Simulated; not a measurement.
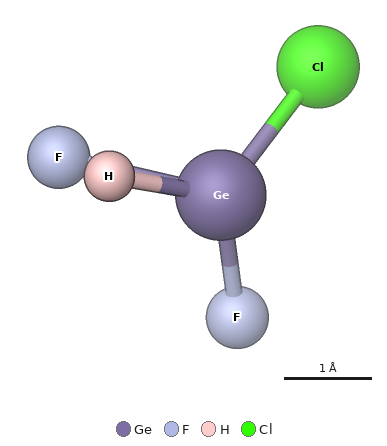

Fig. 1: The structure as given in the input (ball-and-stick view, seen at a tilt). Sticks mark near contacts. Bond lengths as drawn: Cl–Ge 2.14 Å, F–Ge 1.73 to 1.95 Å and Ge–H 1.62 Å.

# Molecular dynamics of GeHClF2 (part 1 of 5)

System: GeHClF2.
Method: RKS PBE0/def2-SVP.

It belongs to a series of runs on one base structure; here: dynamics from the highest image of the converged band.

## Input file
```yaml
crystal:
  periodic: [false, false, false]
  atoms:
    - { symbol: Ge, position_ang: [0.255478, 0.044797, -0.337723] }
    - { symbol: F, position_ang: [0.871021, 0.009603, 1.510886] }
    - { symbol: H, position_ang: [1.674827, -0.022029, 0.434359] }
    - { symbol: Cl, position_ang: [-1.058781, 1.727752, -0.526761] }
    - { symbol: F, position_ang: [-0.803445, -1.319522, -0.415963] }
basis:
  gaussian: { orbitals: def2-SVP }
hamiltonian:
  xc: pbe0
md:
  timestep: 0.5
  n_steps: 200
  ensemble: nve
  temperature: 300.0
  initial_velocities: maxwell_boltzmann
  seed: 2165
```

Run as:
```bash
dft run input.yaml --threads 2 --pin off --max-ram 3072MiB --backend cpu --events-out ev --progress --plain --runs-dir out
```

## Log
```
Engine: dft, aarch64-unknown-linux-gnu
Functional definition: PBE0
  parameter a = 0.25
  parameter kappa = 0.804
  parameter beta = 0.06672455060314922
  exchange = (1 - a)*pbe_x(kappa = kappa, mu = beta*pi^2/3) + a*exact_x
  correlation = pbe_c(beta = beta)
842 factors; integrals over basis functions are off by at most 3.4e-4 eV
mean field evaluation 1: about -74456.3044 eV, gradient 4.5e1 eV
mean field evaluation 2: about -74443.5752 eV, gradient 9.9e1 eV
mean field evaluation 4: about -74459.7034 eV, gradient 4.8e0 eV
mean field evaluation 8: about -74459.7553 eV, gradient 4.9e-2 eV
mean field -74459.75528078 eV, -2736.3455359338 hartree, gradient 3.8e-5 eV, S^2 0.000000; 0 other end points of the search recorded, 0 dependent functions left out
the calculation of the forces begins
reference -74459.75530088 eV, -2736.3455366724 hartree; 34, 34 occupied and 49, 49 virtual orbitals, 842 factors
md step     0: t =     0.00 fs  T =   300.0 K  F+E_penalty+E_count = -74459.75528078 eV  E_kin = 0.116334 eV  conserved = -74459.63894678 eV  (26 SCF iters)
these checks for a lower state are left out or cut short: starts, cluster_reference, orbital_swaps, neighbouring_geometries, increment
842 factors; integrals over basis functions are off by at most 3.3e-4 eV
mean field evaluation 16: about -74459.7412 eV, gradient 5.4e-1 eV
mean field -74459.75519000 eV, -2736.3455325979 hartree, gradient 9.9e-6 eV, S^2 0.000000; 0 other end points of the search recorded, 0 dependent functions left out
the calculation of the forces begins
reference -74459.75521009 eV, -2736.3455333360 hartree; 34, 34 occupied and 49, 49 virtual orbitals, 842 factors
md step     1: t =     0.50 fs  T =   299.8 K  F+E_penalty+E_count = -74459.75519000 eV  E_kin = 0.116245 eV  conserved = -74459.63894456 eV  (27 SCF iters)
[... from here on the SCF iterations and repeated set-up lines of each step are left out, up to the last step ...]
md step     2: t =     1.00 fs  T =   299.6 K  F+E_penalty+E_count = -74459.75512612 eV  E_kin = 0.116187 eV  conserved = -74459.63893876 eV  (27 SCF iters)
md step     3: t =     1.50 fs  T =   299.8 K  F+E_penalty+E_count = -74459.75517843 eV  E_kin = 0.116249 eV  conserved = -74459.63892958 eV  (32 SCF iters)
md step     4: t =     2.00 fs  T =   300.6 K  F+E_penalty+E_count = -74459.75549477 eV  E_kin = 0.116579 eV  conserved = -74459.63891620 eV  (33 SCF iters)
md step     5: t =     2.50 fs  T =   302.7 K  F+E_penalty+E_count = -74459.75628652 eV  E_kin = 0.117388 eV  conserved = -74459.63889857 eV  (32 SCF iters)
md step     6: t =     3.00 fs  T =   306.8 K  F+E_penalty+E_count = -74459.75783309 eV  E_kin = 0.118957 eV  conserved = -74459.63887619 eV  (32 SCF iters)
md step     7: t =     3.50 fs  T =   313.7 K  F+E_penalty+E_count = -74459.76049111 eV  E_kin = 0.121643 eV  conserved = -74459.63884817 eV  (31 SCF iters)
md step     8: t =     4.00 fs  T =   324.7 K  F+E_penalty+E_count = -74459.76470754 eV  E_kin = 0.125894 eV  conserved = -74459.63881328 eV  (31 SCF iters)
md step     9: t =     4.50 fs  T =   341.1 K  F+E_penalty+E_count = -74459.77103794 eV  E_kin = 0.132267 eV  conserved = -74459.63877079 eV  (31 SCF iters)
md step    10: t =     5.00 fs  T =   364.8 K  F+E_penalty+E_count = -74459.78016559 eV  E_kin = 0.141446 eV  conserved = -74459.63871940 eV  (31 SCF iters)
md step    11: t =     5.50 fs  T =   397.8 K  F+E_penalty+E_count = -74459.79292212 eV  E_kin = 0.154263 eV  conserved = -74459.63865893 eV  (31 SCF iters)
md step    12: t =     6.00 fs  T =   442.8 K  F+E_penalty+E_count = -74459.81029604 eV  E_kin = 0.171705 eV  conserved = -74459.63859119 eV  (31 SCF iters)
md step    13: t =     6.50 fs  T =   502.6 K  F+E_penalty+E_count = -74459.83341158 eV  E_kin = 0.194888 eV  conserved = -74459.63852380 eV  (31 SCF iters)
md step    14: t =     7.00 fs  T =   580.1 K  F+E_penalty+E_count = -74459.86343425 eV  E_kin = 0.224960 eV  conserved = -74459.63847392 eV  (31 SCF iters)
md step    15: t =     7.50 fs  T =   677.9 K  F+E_penalty+E_count = -74459.90133460 eV  E_kin = 0.262858 eV  conserved = -74459.63847647 eV  (31 SCF iters)
md step    16: t =     8.00 fs  T =   796.3 K  F+E_penalty+E_count = -74459.94740141 eV  E_kin = 0.308804 eV  conserved = -74459.63859752 eV  (30 SCF iters)
md step    17: t =     8.50 fs  T =   932.0 K  F+E_penalty+E_count = -74460.00036142 eV  E_kin = 0.361427 eV  conserved = -74459.63893454 eV  (27 SCF iters)
md step    18: t =     9.00 fs  T =  1074.1 K  F+E_penalty+E_count = -74460.05609170 eV  E_kin = 0.416498 eV  conserved = -74459.63959414 eV  (30 SCF iters)
md step    19: t =     9.50 fs  T =  1201.2 K  F+E_penalty+E_count = -74460.10637011 eV  E_kin = 0.465789 eV  conserved = -74459.64058110 eV  (30 SCF iters)
md step    20: t =    10.00 fs  T =  1283.7 K  F+E_penalty+E_count = -74460.13934493 eV  E_kin = 0.497783 eV  conserved = -74459.64156208 eV  (30 SCF iters)
md step    21: t =    10.50 fs  T =  1297.8 K  F+E_penalty+E_count = -74460.14494626 eV  E_kin = 0.503274 eV  conserved = -74459.64167213 eV  (30 SCF iters)
md step    22: t =    11.00 fs  T =  1256.0 K  F+E_penalty+E_count = -74460.12706056 eV  E_kin = 0.487044 eV  conserved = -74459.64001697 eV  (30 SCF iters)
md step    23: t =    11.50 fs  T =  1229.4 K  F+E_penalty+E_count = -74460.11402275 eV  E_kin = 0.476744 eV  conserved = -74459.63727867 eV  (29 SCF iters)
md step    24: t =    12.00 fs  T =  1314.9 K  F+E_penalty+E_count = -74460.14615873 eV  E_kin = 0.509907 eV  conserved = -74459.63625194 eV  (30 SCF iters)
md step    25: t =    12.50 fs  T =  1543.7 K  F+E_penalty+E_count = -74460.23715744 eV  E_kin = 0.598599 eV  conserved = -74459.63855830 eV  (30 SCF iters)
md step    26: t =    13.00 fs  T =  1834.6 K  F+E_penalty+E_count = -74460.35346910 eV  E_kin = 0.711413 eV  conserved = -74459.64205604 eV  (30 SCF iters)
md step    27: t =    13.50 fs  T =  2062.1 K  F+E_penalty+E_count = -74460.44350205 eV  E_kin = 0.799629 eV  conserved = -74459.64387328 eV  (30 SCF iters)
md step    28: t =    14.00 fs  T =  2152.5 K  F+E_penalty+E_count = -74460.47817602 eV  E_kin = 0.834691 eV  conserved = -74459.64348455 eV  (30 SCF iters)
md step    29: t =    14.50 fs  T =  2111.7 K  F+E_penalty+E_count = -74460.46083304 eV  E_kin = 0.818892 eV  conserved = -74459.64194133 eV  (30 SCF iters)
md step    30: t =    15.00 fs  T =  1994.1 K  F+E_penalty+E_count = -74460.41352630 eV  E_kin = 0.773269 eV  conserved = -74459.64025762 eV  (30 SCF iters)
md step    31: t =    15.50 fs  T =  1864.4 K  F+E_penalty+E_count = -74460.36188455 eV  E_kin = 0.722972 eV  conserved = -74459.63891228 eV  (31 SCF iters)
md step    32: t =    16.00 fs  T =  1777.1 K  F+E_penalty+E_count = -74460.32714986 eV  E_kin = 0.689131 eV  conserved = -74459.63801865 eV  (31 SCF iters)
md step    33: t =    16.50 fs  T =  1769.6 K  F+E_penalty+E_count = -74460.32376685 eV  E_kin = 0.686199 eV  conserved = -74459.63756738 eV  (30 SCF iters)
md step    34: t =    17.00 fs  T =  1860.7 K  F+E_penalty+E_count = -74460.35910074 eV  E_kin = 0.721531 eV  conserved = -74459.63756967 eV  (30 SCF iters)
md step    35: t =    17.50 fs  T =  2050.1 K  F+E_penalty+E_count = -74460.43308330 eV  E_kin = 0.794970 eV  conserved = -74459.63811303 eV  (27 SCF iters)
md step    36: t =    18.00 fs  T =  2314.6 K  F+E_penalty+E_count = -74460.53691775 eV  E_kin = 0.897574 eV  conserved = -74459.63934412 eV  (30 SCF iters)
md step    37: t =    18.50 fs  T =  2604.2 K  F+E_penalty+E_count = -74460.65119148 eV  E_kin = 1.009855 eV  conserved = -74459.64133663 eV  (30 SCF iters)
md step    38: t =    19.00 fs  T =  2841.5 K  F+E_penalty+E_count = -74460.74561668 eV  E_kin = 1.101876 eV  conserved = -74459.64374045 eV  (30 SCF iters)
md step    39: t =    19.50 fs  T =  2941.2 K  F+E_penalty+E_count = -74460.78576133 eV  E_kin = 1.140525 eV  conserved = -74459.64523605 eV  (30 SCF iters)
md step    40: t =    20.00 fs  T =  2863.0 K  F+E_penalty+E_count = -74460.75383872 eV  E_kin = 1.110208 eV  conserved = -74459.64363047 eV  (30 SCF iters)
md step    41: t =    20.50 fs  T =  2682.7 K  F+E_penalty+E_count = -74460.67878976 eV  E_kin = 1.040315 eV  conserved = -74459.63847506 eV  (30 SCF iters)
md step    42: t =    21.00 fs  T =  2585.2 K  F+E_penalty+E_count = -74460.63691129 eV  E_kin = 1.002494 eV  conserved = -74459.63441751 eV  (30 SCF iters)
md step    43: t =    21.50 fs  T =  2703.5 K  F+E_penalty+E_count = -74460.68492977 eV  E_kin = 1.048382 eV  conserved = -74459.63654774 eV  (29 SCF iters)
md step    44: t =    22.00 fs  T =  2968.5 K  F+E_penalty+E_count = -74460.79318043 eV  E_kin = 1.151113 eV  conserved = -74459.64206786 eV  (29 SCF iters)
md step    45: t =    22.50 fs  T =  3189.5 K  F+E_penalty+E_count = -74460.88190822 eV  E_kin = 1.236831 eV  conserved = -74459.64507724 eV  (30 SCF iters)
md step    46: t =    23.00 fs  T =  3244.5 K  F+E_penalty+E_count = -74460.90254578 eV  E_kin = 1.258145 eV  conserved = -74459.64440118 eV  (30 SCF iters)
md step    47: t =    23.50 fs  T =  3141.0 K  F+E_penalty+E_count = -74460.86008254 eV  E_kin = 1.218011 eV  conserved = -74459.64207111 eV  (30 SCF iters)
md step    48: t =    24.00 fs  T =  2958.9 K  F+E_penalty+E_count = -74460.78719570 eV  E_kin = 1.147391 eV  conserved = -74459.63980470 eV  (30 SCF iters)
md step    49: t =    24.50 fs  T =  2785.2 K  F+E_penalty+E_count = -74460.71827226 eV  E_kin = 1.080040 eV  conserved = -74459.63823177 eV  (30 SCF iters)
md step    50: t =    25.00 fs  T =  2684.1 K  F+E_penalty+E_count = -74460.67824662 eV  E_kin = 1.040851 eV  conserved = -74459.63739610 eV  (30 SCF iters)
md step    51: t =    25.50 fs  T =  2691.0 K  F+E_penalty+E_count = -74460.68072940 eV  E_kin = 1.043520 eV  conserved = -74459.63720931 eV  (31 SCF iters)
md step    52: t =    26.00 fs  T =  2813.7 K  F+E_penalty+E_count = -74460.72876907 eV  E_kin = 1.091113 eV  conserved = -74459.63765634 eV  (31 SCF iters)
md step    53: t =    26.50 fs  T =  3033.0 K  F+E_penalty+E_count = -74460.81497012 eV  E_kin = 1.176135 eV  conserved = -74459.63883491 eV  (27 SCF iters)
md step    54: t =    27.00 fs  T =  3299.5 K  F+E_penalty+E_count = -74460.92033118 eV  E_kin = 1.279476 eV  conserved = -74459.64085510 eV  (30 SCF iters)
md step    55: t =    27.50 fs  T =  3532.9 K  F+E_penalty+E_count = -74461.01351370 eV  E_kin = 1.370007 eV  conserved = -74459.64350651 eV  (30 SCF iters)
md step    56: t =    28.00 fs  T =  3636.5 K  F+E_penalty+E_count = -74461.05579108 eV  E_kin = 1.410169 eV  conserved = -74459.64562230 eV  (30 SCF iters)
md step    57: t =    28.50 fs  T =  3547.5 K  F+E_penalty+E_count = -74461.02042794 eV  E_kin = 1.375637 eV  conserved = -74459.64479090 eV  (29 SCF iters)
md step    58: t =    29.00 fs  T =  3320.2 K  F+E_penalty+E_count = -74460.92711326 eV  E_kin = 1.287492 eV  conserved = -74459.63962114 eV  (29 SCF iters)
md step    59: t =    29.50 fs  T =  3148.8 K  F+E_penalty+E_count = -74460.85533559 eV  E_kin = 1.221041 eV  conserved = -74459.63429459 eV  (30 SCF iters)
md step    60: t =    30.00 fs  T =  3211.6 K  F+E_penalty+E_count = -74460.88090635 eV  E_kin = 1.245393 eV  conserved = -74459.63551380 eV  (30 SCF iters)
md step    61: t =    30.50 fs  T =  3468.8 K  F+E_penalty+E_count = -74460.98675552 eV  E_kin = 1.345135 eV  conserved = -74459.64162091 eV  (30 SCF iters)
md step    62: t =    31.00 fs  T =  3710.6 K  F+E_penalty+E_count = -74461.08445266 eV  E_kin = 1.438913 eV  conserved = -74459.64553935 eV  (31 SCF iters)
md step    63: t =    31.50 fs  T =  3779.8 K  F+E_penalty+E_count = -74461.11084217 eV  E_kin = 1.465713 eV  conserved = -74459.64512894 eV  (30 SCF iters)
md step    64: t =    32.00 fs  T =  3668.0 K  F+E_penalty+E_count = -74461.06497045 eV  E_kin = 1.422371 eV  conserved = -74459.64259924 eV  (30 SCF iters)
md step    65: t =    32.50 fs  T =  3458.5 K  F+E_penalty+E_count = -74460.98117775 eV  E_kin = 1.341134 eV  conserved = -74459.64004380 eV  (31 SCF iters)
md step    66: t =    33.00 fs  T =  3247.9 K  F+E_penalty+E_count = -74460.89772201 eV  E_kin = 1.259464 eV  conserved = -74459.63825798 eV  (31 SCF iters)
md step    67: t =    33.50 fs  T =  3108.5 K  F+E_penalty+E_count = -74460.84272673 eV  E_kin = 1.205421 eV  conserved = -74459.63730596 eV  (31 SCF iters)
md step    68: t =    34.00 fs  T =  3080.5 K  F+E_penalty+E_count = -74460.83164349 eV  E_kin = 1.194559 eV  conserved = -74459.63708462 eV  (31 SCF iters)
md step    69: t =    34.50 fs  T =  3173.3 K  F+E_penalty+E_count = -74460.86809252 eV  E_kin = 1.230524 eV  conserved = -74459.63756841 eV  (32 SCF iters)
md step    70: t =    35.00 fs  T =  3366.0 K  F+E_penalty+E_count = -74460.94410999 eV  E_kin = 1.305256 eV  conserved = -74459.63885362 eV  (31 SCF iters)
md step    71: t =    35.50 fs  T =  3605.2 K  F+E_penalty+E_count = -74461.03905653 eV  E_kin = 1.398018 eV  conserved = -74459.64103860 eV  (28 SCF iters)
md step    72: t =    36.00 fs  T =  3804.7 K  F+E_penalty+E_count = -74461.11920775 eV  E_kin = 1.475370 eV  conserved = -74459.64383729 eV  (31 SCF iters)
md step    73: t =    36.50 fs  T =  3863.5 K  F+E_penalty+E_count = -74461.14406264 eV  E_kin = 1.498186 eV  conserved = -74459.64587625 eV  (31 SCF iters)
md step    74: t =    37.00 fs  T =  3724.5 K  F+E_penalty+E_count = -74461.08882569 eV  E_kin = 1.444297 eV  conserved = -74459.64452866 eV  (31 SCF iters)
md step    75: t =    37.50 fs  T =  3461.9 K  F+E_penalty+E_count = -74460.98123119 eV  E_kin = 1.342462 eV  conserved = -74459.63876963 eV  (31 SCF iters)
md step    76: t =    38.00 fs  T =  3287.6 K  F+E_penalty+E_count = -74460.90866724 eV  E_kin = 1.274854 eV  conserved = -74459.63381352 eV  (31 SCF iters)
md step    77: t =    38.50 fs  T =  3365.5 K  F+E_penalty+E_count = -74460.94123146 eV  E_kin = 1.305069 eV  conserved = -74459.63616272 eV  (31 SCF iters)
md step    78: t =    39.00 fs  T =  3619.1 K  F+E_penalty+E_count = -74461.04602342 eV  E_kin = 1.403406 eV  conserved = -74459.64261772 eV  (31 SCF iters)
md step    79: t =    39.50 fs  T =  3823.8 K  F+E_penalty+E_count = -74461.12874744 eV  E_kin = 1.482779 eV  conserved = -74459.64596805 eV  (31 SCF iters)
md step    80: t =    40.00 fs  T =  3838.6 K  F+E_penalty+E_count = -74461.13350114 eV  E_kin = 1.488521 eV  conserved = -74459.64498050 eV  (31 SCF iters)
md step    81: t =    40.50 fs  T =  3676.9 K  F+E_penalty+E_count = -74461.06803035 eV  E_kin = 1.425815 eV  conserved = -74459.64221574 eV  (31 SCF iters)
md step    82: t =    41.00 fs  T =  3432.8 K  F+E_penalty+E_count = -74460.97084768 eV  E_kin = 1.331190 eV  conserved = -74459.63965786 eV  (31 SCF iters)
md step    83: t =    41.50 fs  T =  3204.8 K  F+E_penalty+E_count = -74460.88072685 eV  E_kin = 1.242769 eV  conserved = -74459.63795828 eV  (31 SCF iters)
md step    84: t =    42.00 fs  T =  3062.4 K  F+E_penalty+E_count = -74460.82465349 eV  E_kin = 1.187531 eV  conserved = -74459.63712212 eV  (31 SCF iters)
md step    85: t =    42.50 fs  T =  3041.0 K  F+E_penalty+E_count = -74460.81627558 eV  E_kin = 1.179233 eV  conserved = -74459.63704269 eV  (32 SCF iters)
md step    86: t =    43.00 fs  T =  3144.0 K  F+E_penalty+E_count = -74460.85689630 eV  E_kin = 1.219185 eV  conserved = -74459.63771146 eV  (32 SCF iters)
md step    87: t =    43.50 fs  T =  3342.9 K  F+E_penalty+E_count = -74460.93555494 eV  E_kin = 1.296324 eV  conserved = -74459.63923081 eV  (31 SCF iters)
md step    88: t =    44.00 fs  T =  3575.0 K  F+E_penalty+E_count = -74461.02797300 eV  E_kin = 1.386331 eV  conserved = -74459.64164235 eV  (31 SCF iters)
md step    89: t =    44.50 fs  T =  3746.3 K  F+E_penalty+E_count = -74461.09720411 eV  E_kin = 1.452752 eV  conserved = -74459.64445250 eV  (27 SCF iters)
md step    90: t =    45.00 fs  T =  3758.0 K  F+E_penalty+E_count = -74461.10318742 eV  E_kin = 1.457267 eV  conserved = -74459.64592005 eV  (31 SCF iters)
md step    91: t =    45.50 fs  T =  3576.0 K  F+E_penalty+E_count = -74461.03009425 eV  E_kin = 1.386705 eV  conserved = -74459.64338974 eV  (31 SCF iters)
md step    92: t =    46.00 fs  T =  3312.9 K  F+E_penalty+E_count = -74460.92178958 eV  E_kin = 1.284684 eV  conserved = -74459.63710553 eV  (31 SCF iters)
md step    93: t =    46.50 fs  T =  3189.9 K  F+E_penalty+E_count = -74460.87060836 eV  E_kin = 1.236965 eV  conserved = -74459.63364307 eV  (31 SCF iters)
md step    94: t =    47.00 fs  T =  3319.2 K  F+E_penalty+E_count = -74460.92483955 eV  E_kin = 1.287130 eV  conserved = -74459.63770994 eV  (31 SCF iters)
md step    95: t =    47.50 fs  T =  3568.3 K  F+E_penalty+E_count = -74461.02759175 eV  E_kin = 1.383707 eV  conserved = -74459.64388447 eV  (31 SCF iters)
md step    96: t =    48.00 fs  T =  3717.4 K  F+E_penalty+E_count = -74461.08754537 eV  E_kin = 1.441532 eV  conserved = -74459.64601347 eV  (31 SCF iters)
md step    97: t =    48.50 fs  T =  3667.8 K  F+E_penalty+E_count = -74461.06664817 eV  E_kin = 1.422319 eV  conserved = -74459.64432941 eV  (31 SCF iters)
md step    98: t =    49.00 fs  T =  3463.2 K  F+E_penalty+E_count = -74460.98445262 eV  E_kin = 1.342953 eV  conserved = -74459.64149972 eV  (31 SCF iters)
md step    99: t =    49.50 fs  T =  3204.6 K  F+E_penalty+E_count = -74460.88180678 eV  E_kin = 1.242668 eV  conserved = -74459.63913906 eV  (31 SCF iters)
md step   100: t =    50.00 fs  T =  2984.9 K  F+E_penalty+E_count = -74460.79515509 eV  E_kin = 1.157486 eV  conserved = -74459.63766947 eV  (31 SCF iters)
md step   101: t =    50.50 fs  T =  2865.2 K  F+E_penalty+E_count = -74460.74811468 eV  E_kin = 1.111081 eV  conserved = -74459.63703346 eV  (31 SCF iters)
md step   102: t =    51.00 fs  T =  2872.8 K  F+E_penalty+E_count = -74460.75115118 eV  E_kin = 1.114016 eV  conserved = -74459.63713487 eV  (31 SCF iters)
md step   103: t =    51.50 fs  T =  3003.2 K  F+E_penalty+E_count = -74460.80259051 eV  E_kin = 1.164596 eV  conserved = -74459.63799404 eV  (31 SCF iters)
md step   104: t =    52.00 fs  T =  3220.2 K  F+E_penalty+E_count = -74460.88842104 eV  E_kin = 1.248713 eV  conserved = -74459.63970799 eV  (31 SCF iters)
md step   105: t =    52.50 fs  T =  3453.3 K  F+E_penalty+E_count = -74460.98135768 eV  E_kin = 1.339108 eV  conserved = -74459.64224973 eV  (31 SCF iters)
md step   106: t =    53.00 fs  T =  3604.6 K  F+E_penalty+E_count = -74461.04270078 eV  E_kin = 1.397783 eV  conserved = -74459.64491826 eV  (31 SCF iters)
md step   107: t =    53.50 fs  T =  3582.5 K  F+E_penalty+E_count = -74461.03494754 eV  E_kin = 1.389240 eV  conserved = -74459.64570746 eV  (28 SCF iters)
md step   108: t =    54.00 fs  T =  3378.3 K  F+E_penalty+E_count = -74460.95225160 eV  E_kin = 1.310047 eV  conserved = -74459.64220490 eV  (30 SCF iters)
md step   109: t =    54.50 fs  T =  3133.3 K  F+E_penalty+E_count = -74460.85097021 eV  E_kin = 1.215030 eV  conserved = -74459.63594010 eV  (30 SCF iters)
md step   110: t =    55.00 fs  T =  3061.3 K  F+E_penalty+E_count = -74460.82111611 eV  E_kin = 1.187105 eV  conserved = -74459.63401071 eV  (31 SCF iters)
md step   111: t =    55.50 fs  T =  3224.3 K  F+E_penalty+E_count = -74460.88937586 eV  E_kin = 1.250317 eV  conserved = -74459.63905918 eV  (31 SCF iters)
md step   112: t =    56.00 fs  T =  3456.8 K  F+E_penalty+E_count = -74460.98503822 eV  E_kin = 1.340461 eV  conserved = -74459.64457700 eV  (31 SCF iters)
md step   113: t =    56.50 fs  T =  3558.1 K  F+E_penalty+E_count = -74461.02549625 eV  E_kin = 1.379754 eV  conserved = -74459.64574236 eV  (31 SCF iters)
```

Cost: a run of the PBE0/def2-SVP dynamics calculation behind this (5 atoms in its input) took 9.5 min of wall time on 2 threads of Intel Xeon Platinum 8259CL (Skylake/Cascade Lake), with a peak memory of 0.19 GiB. The host was shared, so the time is rough. The program was a development build.
